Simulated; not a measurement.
VBr3: geometry relaxation (part 1 of 2)

System: VBr3 (R-3, 8 atoms in the cell).
Method: DFT PBE+U+D3(BJ), scalar-relativistic, plane waves, PAW, Ueff = 3.25 eV on V d, spin-polarised.

Figures and captions count atoms from 1; the log counts them from 0 in places.

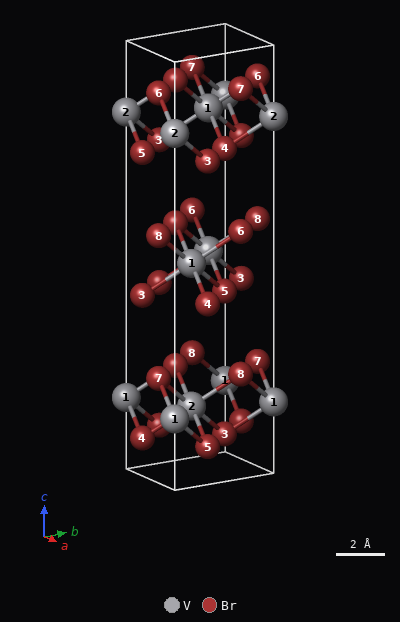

Fig. 1: The starting structure (ball-and-stick view of the cell 3 times as large as that of the calculation, set on its symmetry axes, seen slightly off an axis; atoms are numbered from 1 in the order of the input). Near neighbours in the crystal (not all of them lie inside the picture): V has 6 Br at 2.56 Å; Br has 2 V at 2.56 Å.

## Summary

```csv
quantity,value
outcome,converged
space group (tolerance 0.01 Å),R-3 (148)
electrons treated,68
free energy,−22529.2319 eV
Fermi energy,4.745 eV
gap on the k-point mesh,1.45 eV
net moment of the cell,4.00 μB
integrated absolute moment,4.77 μB
pressure,0.29 GPa
final volume,215.33 Å³
largest force (length of the vector) at the end,0.010 eV/Å
final cell,"a = 7.089 Å, b = 7.089 Å, c = 7.089 Å, α = 53.78°, β = 53.78°, γ = 53.78°"
hardware,"4 threads of Intel Xeon @ 2.70GHz, 189 GiB of memory available, shared host"
wall time,27 s (CPU time 94 s)
peak memory,0.83 GiB
```

## Input
```yaml
crystal:
  lattice:
    - [3.18555, 1.83917815, 6.12543333]
    - [-3.18555, 1.83917815, 6.12543333]
    - [0.0, -3.6783563, 6.12543333]
  atoms:
    - { symbol: V, position: [0.16666667, 0.16666667, 0.16666667], spin: 2.09 }
    - { symbol: V, position: [0.83333333, 0.83333333, 0.83333333], spin: 2.09 }
    - { symbol: Br, position: [0.75533333, 0.08866667, 0.422] }
    - { symbol: Br, position: [0.422, 0.75533333, 0.08866667] }
    - { symbol: Br, position: [0.08866667, 0.422, 0.75533333] }
    - { symbol: Br, position: [0.578, 0.24466667, 0.91133333] }
    - { symbol: Br, position: [0.91133333, 0.578, 0.24466667] }
    - { symbol: Br, position: [0.24466667, 0.91133333, 0.578] }
basis:
  ecutwfc: 420
  ecutrho_ratio: 4
kpoints:
  mp_grid: { grid: [4, 4, 4] }
hamiltonian:
  xc: pbe
  hubbard: { sites: [{ species: V, l: d, u_eff: 3.25 }] }
  dispersion: d3bj
scf:
  occupations: { method: gaussian, width: 0.05 }
  lower_state_search: "off"
output:
  forces: true
  stress: true
  eigenvalues: true
  populations: true
magnetization:
  spin_polarized: true
relax:
  f_tol: 0.04
  max_steps: 40
  cell: { stress_tol: 0.4, fix: [volume] }
checkpoint:
  read: start.run
  write: ck
  compress: false
  write_wavefunctions: false
  write_every: 100000
```

Command:
```bash
dft run input.yaml --threads 4 --pin off --max-ram 10240MiB --backend cpu --events-out ev --progress --plain --runs-dir out
```

## The program's output
```
Warning: checkpoint.read: spin seed differs: saved aaa5c0e36330…, current 076eabee88dc…; the loaded state replaces the seed-built initial guess (but the starting_ns of a DFT+U solve that opens without the state's occupation matrices), so the run may converge into the producing seed's basin, or, where the symmetry group that follows from this deck's starting moments and starting_ns does not hold the saved magnetisation, lose that magnetisation at its first build. Where atoms have moved since the state was saved, this difference can also decide whether moments are moved with them. A self-consistent run of this deck without the state starts from its starting moments and, under a DFT+U term, its starting_ns
V: projections on atomic orbitals take those of the free atom [Ne] 3s2 3p6 3d3 4s2, of charge +0.00 (hamiltonian.pseudopotentials.projection_atoms); the dataset's partial waves leave at most 5.8e-7 of an orbital's norm unspanned inside its sphere
Br: projections on atomic orbitals take those of the free atom [Ar 3d10] 4s2 4p5, of charge +0.00 (hamiltonian.pseudopotentials.projection_atoms); the dataset's partial waves leave at most 2.8e-6 of an orbital's norm unspanned inside its sphere
Engine: dft, x86_64-unknown-linux-gnu
Pseudopotentials: kind: paw
Pseudopotential: V, paw, valence charge 13, recommended cutoff 420 eV (normal), V.paw
Pseudopotential: Br, paw, valence charge 7, recommended cutoff 420 eV (normal), Br.paw
Functional definition: PBE
  parameter kappa = 0.804
  parameter beta = 0.06672455060314922
  exchange = pbe_x(kappa = kappa, mu = beta*pi^2/3)
  correlation = pbe_c(beta = beta)
Crystal: 8 atoms, lattice volume = 215.326 Å³
Basis set: ecut = 420 eV, 4233 PW (Γ), exchange–correlation on 96×96×96 points (8 copies of the dense FFT grid, shifted against one another)
Bands: 45, of which v1, the nominal top of the filled ones, is band 34 counted from 1 (33 counted from 0)
Symmetry: 6 space group operations
Space group: R-3 (ITA 148), of the structure as read, at distance tolerance 6.0e-5 Å
Magnetic group: BNS 148.17 (UNI 1247), of the structure as read, at distance tolerance 6.0e-5 Å
k-points: 14 of 64
Non-local potential: V, projectors of the file, l = 0: 3, l = 1: 2, l = 2: 3, l = 3: 1
Non-local potential: Br, projectors of the file, l = 0: 2, l = 1: 2, l = 2: 2
PAW form: soft (Blöchl's): semilocal exchange-correlation on the pseudo side does not see the compensation charge
PAW one-centre angular grid: V, 590 points (default); XC on 64 Gauss nodes
PAW one-centre angular grid: Br, 110 points (default); XC on 64 Gauss nodes
Initial density: read from a saved state, or passed on in memory by an earlier SCF of this step, an earlier step, the calling program or the single point that the run made first
Starting moments: Σ|m| = 4.18 μB on 2 of 8 sites; this step starts from the density that it was given
Initial wavefunctions: pseudopotential atomic-orbital guess
Functional: x = pbe(κ = 0.804, μ = 0.2195149727645171), c = pbe(β = 0.06672455060314922)
iter 1 solved again at ethr=2.65e-6 eV; its pass at ethr=3.10e-3 eV (dr2=1.81e-3 eV) is discarded
SCF iter   1: F=—  HF=-22529.178923 eV  |F-HF|=—  |Δ(HF+E_count)|=         —  Δρ=2.97e-6 (↑2.97e-6 ↓2.39e-6)  dr2=2.42e-8  dr2_m=1.53e-9  M=4.000 μB ∫|m|=4.786 μB  β_m=0.30  ethr=2.65e-6  ⟨swp⟩=3.0  Hψ=9388  notcnv=0
eigensolver tolerance schedule: the retry pair's looser diagonalisation over-reported the residual by 74739.09 of it (diagonalisation noise at an unbounded share of the residual, at the tolerance the schedule requests for it); recorded, not acted on — ethr = c·dr2/N_el stays at c = 1.0e-1
preconditioner: auto → Resta (q_TF=auto, 2.251 Å⁻¹)  ε∞=5.2  [insulator: Δε(μ)=1.426 eV  Ē_g=8.951 eV  σ=0.050 eV  W_gap=1.00  n_scr=46 (ndim 8)  ℏωp=18.2 eV  f_vac=0.030  D(μ)=0.00/eV (n_scr^D=0)  ε∞_Penn≈5.2]
spin=Collinear: Resta preconditioning applied to the charge; magnetization (m = ρ↑ − ρ↓) channel mixes plain (no charge-response kernel on spin).
SCF iter   2: F=—  HF=-22529.178979 eV  |F-HF|=—  |Δ(HF+E_count)|=   5.60e-5  Δρ=1.29e-6 (↑1.29e-6 ↓1.16e-6)  dr2=1.21e-8  dr2_m=6.53e-10  M=4.000 μB ∫|m|=4.786 μB  β_m=0.31  ethr=3.55e-11  ⟨swp⟩=11.0  Hψ=6600  notcnv=0
SCF iter   3: F=-22529.178979 eV  HF=-22529.178979 eV  |F-HF|=1.19e-9  |Δ(HF+E_count)|=  1.27e-10  Δρ=1.01e-6 (↑1.01e-6 ↓7.60e-7)  dr2=3.57e-9  dr2_m=5.19e-10  M=4.000 μB ∫|m|=4.786 μB  ethr=1.78e-11  ⟨swp⟩=1.0  Hψ=2632  notcnv=0
SCF 1 converged in 3 iterations: F = -22529.178979 eV  dr2 = 3.57e-9
  greatest PAW one-centre occupation: 0.999 electrons in one spin orbital (limit 2), on the V atom at site 1 (counted from 0), in its partial waves of l = 0
relax step   1: F+E_penalty+E_count = -22529.17897926 eV  Δ(F+E_penalty+E_count) = +0.000e0 eV  max|allowed force component| = 2.303e-1 eV/Å  Δτ_max = 0.0000 Å  P = +0.248 GPa  Ω = 215.326 Å³  fix = [volume]  reactions: volume +0.248 GPa  (3 SCF iters, dr2 threshold 1.00e-7 eV, accepted)
Basis set: ecut = 420 eV, 4197 PW (Γ), exchange–correlation on 96×96×96 points (8 copies of the dense FFT grid, shifted against one another)
Initial density: handed on by an earlier stage of this run
Initial wavefunctions: those handed on with the density
iter 1 solved again at ethr=1.22e-4 eV; its pass at ethr=3.10e-3 eV (dr2=8.32e-2 eV) is discarded
SCF iter   1: F=—  HF=-22529.119893 eV  |F-HF|=—  |Δ(HF+E_count)|=         —  Δρ=4.03e-3 (↑4.03e-3 ↓2.72e-3)  dr2=8.84e-2  dr2_m=2.44e-3  M=4.000 μB ∫|m|=4.798 μB  β_m=0.30  ethr=1.22e-4  ⟨swp⟩=2.2  Hψ=7225  notcnv=0
preconditioner: auto → Resta (q_TF=auto, 2.251 Å⁻¹)  ε∞=5.2  [insulator: Δε(μ)=1.406 eV  Ē_g=8.953 eV  σ=0.050 eV  W_gap=1.00  n_scr=46 (ndim 8)  ℏωp=18.2 eV  f_vac=0.036  D(μ)=0.00/eV (n_scr^D=0)  ε∞_Penn≈5.2]
spin=Collinear: Resta preconditioning applied to the charge; magnetization (m = ρ↑ − ρ↓) channel mixes plain (no charge-response kernel on spin).
SCF iter   2: F=—  HF=-22529.110095 eV  |F-HF|=—  |Δ(HF+E_count)|=   9.80e-3  Δρ=2.80e-3 (↑2.80e-3 ↓1.92e-3)  dr2=3.86e-2  dr2_m=1.34e-3  M=4.000 μB ∫|m|=4.787 μB  β_m=0.55  ethr=1.22e-4  ⟨swp⟩=2.0  Hψ=1484  notcnv=0
SCF iter   3: F=—  HF=-22529.106641 eV  |F-HF|=—  |Δ(HF+E_count)|=   3.45e-3  Δρ=1.23e-3 (↑1.23e-3 ↓8.05e-4)  dr2=9.29e-3  dr2_m=3.48e-4  M=4.000 μB ∫|m|=4.794 μB  β_m=0.53  ethr=5.68e-5  ⟨swp⟩=2.4  Hψ=2150  notcnv=0
SCF iter   4: F=—  HF=-22529.106772 eV  |F-HF|=—  |Δ(HF+E_count)|=   1.31e-4  Δρ=4.05e-4 (↑4.05e-4 ↓2.82e-4)  dr2=7.92e-4  dr2_m=7.21e-5  M=4.000 μB ∫|m|=4.786 μB  β_m=0.76  ethr=1.37e-5  ⟨swp⟩=2.7  Hψ=2166  notcnv=0
SCF iter   5: F=—  HF=-22529.107491 eV  |F-HF|=—  |Δ(HF+E_count)|=   7.19e-4  Δρ=1.79e-4 (↑1.79e-4 ↓7.55e-5)  dr2=1.64e-4  dr2_m=1.08e-5  M=4.000 μB ∫|m|=4.789 μB  β_m=0.88  ethr=1.16e-6  ⟨swp⟩=2.5  Hψ=2003  notcnv=0
SCF iter   6: F=—  HF=-22529.107534 eV  |F-HF|=—  |Δ(HF+E_count)|=   4.29e-5  Δρ=5.75e-5 (↑5.75e-5 ↓2.74e-5)  dr2=1.61e-5  dr2_m=9.60e-7  M=4.000 μB ∫|m|=4.787 μB  β_m=0.94  ethr=2.42e-7  ⟨swp⟩=2.0  Hψ=1957  notcnv=0
SCF iter   7: F=-22529.107539 eV  HF=-22529.107539 eV  |F-HF|=3.47e-7  |Δ(HF+E_count)|=   5.08e-6  Δρ=1.28e-5 (↑1.28e-5 ↓4.96e-6)  dr2=3.65e-7  dr2_m=7.78e-8  M=4.000 μB ∫|m|=4.788 μB  ethr=1.18e-9  ⟨swp⟩=5.8  Hψ=5691  notcnv=0
SCF 2 converged in 7 iterations: F = -22529.107539 eV  dr2 = 3.65e-7
relax step   2: F+E_penalty+E_count = -22529.10753911 eV  Δ(F+E_penalty+E_count) = +7.144e-2 eV  max|allowed force component| = 2.632e-1 eV/Å  Δτ_max = 0.1946 Å  P = +0.492 GPa  Ω = 215.326 Å³  energy of the carried Pulay correction = +1.861e-17 eV  fix = [volume]  (7 SCF iters, dr2 threshold 8.00e-7 eV, rejected (line search))
Basis set: ecut = 420 eV, 4209 PW (Γ), exchange–correlation on 96×96×96 points (8 copies of the dense FFT grid, shifted against one another)
iter 1 solved again at ethr=3.57e-5 eV; its pass at ethr=3.10e-3 eV (dr2=2.43e-2 eV) is discarded
SCF iter   1: F=—  HF=-22529.232994 eV  |F-HF|=—  |Δ(HF+E_count)|=         —  Δρ=2.23e-3 (↑2.23e-3 ↓1.52e-3)  dr2=2.31e-2  dr2_m=8.15e-4  M=4.000 μB ∫|m|=4.770 μB  β_m=0.30  ethr=3.57e-5  ⟨swp⟩=2.2  Hψ=6882  notcnv=0
preconditioner: auto → Resta (q_TF=auto, 2.251 Å⁻¹)  ε∞=5.1  [insulator: Δε(μ)=1.461 eV  Ē_g=9.001 eV  σ=0.050 eV  W_gap=1.00  n_scr=46 (ndim 8)  ℏωp=18.2 eV  f_vac=0.030  D(μ)=0.00/eV (n_scr^D=0)  ε∞_Penn≈5.1]
spin=Collinear: Resta preconditioning applied to the charge; magnetization (m = ρ↑ − ρ↓) channel mixes plain (no charge-response kernel on spin).
SCF iter   2: F=—  HF=-22529.230759 eV  |F-HF|=—  |Δ(HF+E_count)|=   2.24e-3  Δρ=1.63e-3 (↑1.63e-3 ↓1.12e-3)  dr2=1.23e-2  dr2_m=4.87e-4  M=4.000 μB ∫|m|=4.772 μB  β_m=0.65  ethr=3.39e-5  ⟨swp⟩=1.0  Hψ=1260  notcnv=0
SCF iter   3: F=—  HF=-22529.230039 eV  |F-HF|=—  |Δ(HF+E_count)|=   7.20e-4  Δρ=5.21e-4 (↑5.21e-4 ↓2.97e-4)  dr2=1.64e-3  dr2_m=7.23e-5  M=4.000 μB ∫|m|=4.767 μB  β_m=0.60  ethr=1.81e-5  ⟨swp⟩=2.3  Hψ=1911  notcnv=0
SCF iter   4: F=—  HF=-22529.230022 eV  |F-HF|=—  |Δ(HF+E_count)|=   1.64e-5  Δρ=2.40e-4 (↑2.40e-4 ↓1.48e-4)  dr2=2.27e-4  dr2_m=2.46e-5  M=4.000 μB ∫|m|=4.771 μB  β_m=0.80  ethr=2.41e-6  ⟨swp⟩=2.3  Hψ=1982  notcnv=0
SCF iter   5: F=—  HF=-22529.230203 eV  |F-HF|=—  |Δ(HF+E_count)|=   1.80e-4  Δρ=7.62e-5 (↑7.62e-5 ↓2.78e-5)  dr2=1.56e-5  dr2_m=3.35e-6  M=4.000 μB ∫|m|=4.769 μB  β_m=0.90  ethr=3.34e-7  ⟨swp⟩=2.0  Hψ=1990  notcnv=0
SCF iter   6: F=—  HF=-22529.230233 eV  |F-HF|=—  |Δ(HF+E_count)|=   3.02e-5  Δρ=1.96e-5 (↑1.96e-5 ↓8.58e-6)  dr2=7.79e-7  dr2_m=2.34e-7  M=4.000 μB ∫|m|=4.769 μB  β_m=0.95  ethr=2.30e-8  ⟨swp⟩=2.0  Hψ=2016  notcnv=0
SCF iter   7: F=—  HF=-22529.230283 eV  |F-HF|=—  |Δ(HF+E_count)|=   5.04e-5  Δρ=3.95e-6 (↑3.95e-6 ↓1.67e-6)  dr2=3.74e-8  dr2_m=8.61e-9  M=4.000 μB ∫|m|=4.768 μB  β_m=0.97  ethr=1.15e-9  ⟨swp⟩=2.0  Hψ=2177  notcnv=0
SCF iter   8: F=-22529.230283 eV  HF=-22529.230283 eV  |F-HF|=3.57e-9  |Δ(HF+E_count)|=   8.39e-8  Δρ=7.88e-7 (↑7.88e-7 ↓5.43e-7)  dr2=2.97e-9  dr2_m=2.31e-10  M=4.000 μB ∫|m|=4.768 μB  ethr=7.53e-12  ⟨swp⟩=7.0  Hψ=5205  notcnv=0
SCF 3 converged in 8 iterations: F = -22529.230283 eV  dr2 = 2.97e-9
relax step   3: F+E_penalty+E_count = -22529.23028317 eV  Δ(F+E_penalty+E_count) = -5.130e-2 eV  max|allowed force component| = 4.654e-2 eV/Å  Δτ_max = 0.0841 Å  P = +0.530 GPa  Ω = 215.326 Å³  energy of the carried Pulay correction = +9.304e-18 eV  fix = [volume]  reactions: volume +0.530 GPa  (8 SCF iters, accepted)
iter 1 solved again at ethr=1.03e-6 eV; its pass at ethr=3.10e-3 eV (dr2=7.01e-4 eV) is discarded
SCF iter   1: F=—  HF=-22529.231831 eV  |F-HF|=—  |Δ(HF+E_count)|=         —  Δρ=3.00e-4 (↑3.00e-4 ↓2.53e-4)  dr2=6.38e-4  dr2_m=3.65e-5  M=4.000 μB ∫|m|=4.773 μB  β_m=0.30  ethr=1.03e-6  ⟨swp⟩=3.0  Hψ=6781  notcnv=0
preconditioner: auto → Resta (q_TF=auto, 2.251 Å⁻¹)  ε∞=5.1  [insulator: Δε(μ)=1.452 eV  Ē_g=8.976 eV  σ=0.050 eV  W_gap=1.00  n_scr=46 (ndim 8)  ℏωp=18.2 eV  f_vac=0.029  D(μ)=0.00/eV (n_scr^D=0)  ε∞_Penn≈5.1]
spin=Collinear: Resta preconditioning applied to the charge; magnetization (m = ρ↑ − ρ↓) channel mixes plain (no charge-response kernel on spin).
SCF iter   2: F=—  HF=-22529.231807 eV  |F-HF|=—  |Δ(HF+E_count)|=   2.42e-5  Δρ=2.30e-4 (↑2.30e-4 ↓1.53e-4)  dr2=1.70e-4  dr2_m=2.73e-5  M=4.000 μB ∫|m|=4.775 μB  β_m=0.45  ethr=9.38e-7  ⟨swp⟩=1.0  Hψ=1260  notcnv=0
SCF iter   3: F=—  HF=-22529.231828 eV  |F-HF|=—  |Δ(HF+E_count)|=   2.10e-5  Δρ=1.01e-4 (↑1.01e-4 ↓8.13e-5)  dr2=4.17e-5  dr2_m=6.67e-6  M=4.000 μB ∫|m|=4.777 μB  β_m=0.54  ethr=2.50e-7  ⟨swp⟩=2.0  Hψ=2144  notcnv=0
SCF iter   4: F=—  HF=-22529.231891 eV  |F-HF|=—  |Δ(HF+E_count)|=   6.26e-5  Δρ=2.81e-5 (↑2.81e-5 ↓1.75e-5)  dr2=2.20e-6  dr2_m=6.56e-7  M=4.000 μB ∫|m|=4.779 μB  β_m=0.77  ethr=6.13e-8  ⟨swp⟩=2.6  Hψ=2181  notcnv=0
SCF iter   5: F=—  HF=-22529.231894 eV  |F-HF|=—  |Δ(HF+E_count)|=   3.04e-6  Δρ=8.91e-6 (↑8.91e-6 ↓3.65e-6)  dr2=1.54e-7  dr2_m=5.23e-8  M=4.000 μB ∫|m|=4.781 μB  β_m=0.89  ethr=3.23e-9  ⟨swp⟩=2.0  Hψ=2000  notcnv=0
SCF iter   6: F=-22529.231894 eV  HF=-22529.231894 eV  |F-HF|=7.00e-9  |Δ(HF+E_count)|=   3.08e-7  Δρ=1.85e-6 (↑1.85e-6 ↓1.56e-6)  dr2=2.62e-8  dr2_m=9.54e-10  M=4.000 μB ∫|m|=4.781 μB  ethr=1.99e-10  ⟨swp⟩=5.9  Hψ=4373  notcnv=0
SCF 4 converged in 6 iterations: F = -22529.231894 eV  dr2 = 2.62e-8
relax step   4: F+E_penalty+E_count = -22529.23189416 eV  Δ(F+E_penalty+E_count) = -1.611e-3 eV  max|allowed force component| = 8.910e-3 eV/Å  Δτ_max = 0.0095 Å  P = +0.289 GPa  Ω = 215.326 Å³  energy of the carried Pulay correction = +9.304e-18 eV  fix = [volume]  reactions: volume +0.289 GPa  (6 SCF iters, dr2 threshold 1.35e-7 eV, accepted)
Initial wavefunctions: pseudopotential atomic-orbital guess (no wavefunctions were taken with the density)
iter 1 solved again at ethr=2.63e-6 eV; its pass at ethr=3.10e-3 eV (dr2=1.79e-3 eV) is discarded
SCF iter   1: F=—  HF=-22529.231727 eV  |F-HF|=—  |Δ(HF+E_count)|=         —  Δρ=2.07e-5 (↑2.07e-5 ↓1.10e-5)  dr2=8.88e-8  dr2_m=7.14e-8  M=4.000 μB ∫|m|=4.781 μB  β_m=0.30  ethr=2.63e-6  ⟨swp⟩=3.0  Hψ=9508  notcnv=0
eigensolver tolerance schedule: the retry pair's looser diagonalisation over-reported the residual by 20119.99 of it (diagonalisation noise at an unbounded share of the residual, at the tolerance the schedule requests for it); recorded, not acted on — ethr = c·dr2/N_el stays at c = 1.0e-1
preconditioner: auto → Resta (q_TF=auto, 2.251 Å⁻¹)  ε∞=5.1  [insulator: Δε(μ)=1.447 eV  Ē_g=8.973 eV  σ=0.050 eV  W_gap=1.00  n_scr=46 (ndim 8)  ℏωp=18.2 eV  f_vac=0.029  D(μ)=0.00/eV (n_scr^D=0)  ε∞_Penn≈5.1]
spin=Collinear: Resta preconditioning applied to the charge; magnetization (m = ρ↑ − ρ↓) channel mixes plain (no charge-response kernel on spin).
SCF iter   2: F=—  HF=-22529.231816 eV  |F-HF|=—  |Δ(HF+E_count)|=   8.84e-5  Δρ=1.45e-5 (↑1.45e-5 ↓7.68e-6)  dr2=5.73e-8  dr2_m=3.51e-8  M=4.000 μB ∫|m|=4.781 μB  β_m=0.55  ethr=1.31e-10  ⟨swp⟩=4.2  Hψ=3520  notcnv=0
SCF iter   3: F=—  HF=-22529.231846 eV  |F-HF|=—  |Δ(HF+E_count)|=   3.01e-5  Δρ=5.69e-6 (↑5.69e-6 ↓3.05e-6)  dr2=1.37e-8  dr2_m=5.55e-9  M=4.000 μB ∫|m|=4.781 μB  β_m=0.63  ethr=8.43e-11  ⟨swp⟩=2.0  Hψ=1849  notcnv=0
SCF iter   4: F=-22529.231851 eV  HF=-22529.231851 eV  |F-HF|=8.11e-8  |Δ(HF+E_count)|=   5.16e-6  Δρ=1.19e-6 (↑1.19e-6 ↓8.03e-7)  dr2=2.98e-9  dr2_m=2.39e-10  M=4.000 μB ∫|m|=4.781 μB  ethr=7.53e-12  ⟨swp⟩=4.6  Hψ=5145  notcnv=0
SCF 5 converged in 4 iterations: F = -22529.231851 eV  dr2 = 2.98e-9
relax step   5: F+E_penalty+E_count = -22529.23185092 eV  Δ(F+E_penalty+E_count) = +4.324e-5 eV  max|allowed force component| = 8.933e-3 eV/Å  Δτ_max = 0.0000 Å  P = +0.289 GPa  Ω = 215.326 Å³  fix = [volume]  reactions: volume +0.289 GPa  stress off target by 3.84e-3 GPa on what of the cell is left free  SCF on the basis re-selected at this cell (its energy is not comparable with the rows above)  (4 SCF iters)
```
